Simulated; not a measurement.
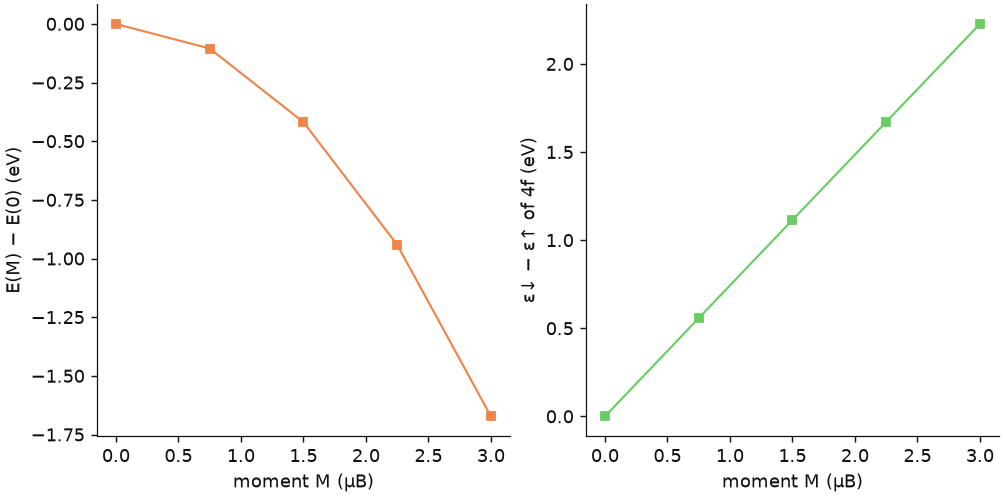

For Ho in [Xe] 4f11 6s2, the spin moment of the 4f shell is fixed at a series of values. Level of theory: scalar-relativistic Kohn-Sham, PBE, spin-polarised, spherical densities, point nucleus. Computed with the in-house radial solver. The plot shows the energy and the exchange splitting.

**Describe both curves.**

The energy falls with the moment, to −1.67 eV at M = 3 μB, the largest moment run, in line with Hund's first rule (at fractional spins the functional's fractional-spin error adds to the fall). A fit E = −I M²/4 gives an exchange integral I of about 0.74 eV, and the exchange splitting grows nearly in proportion to M, to 2.23 eV (0.74 eV per μB).

Timing: 5 timed runs behind this took 0.32 to 0.33 s of wall time each (median 0.33 s), on one thread (processor not recorded).
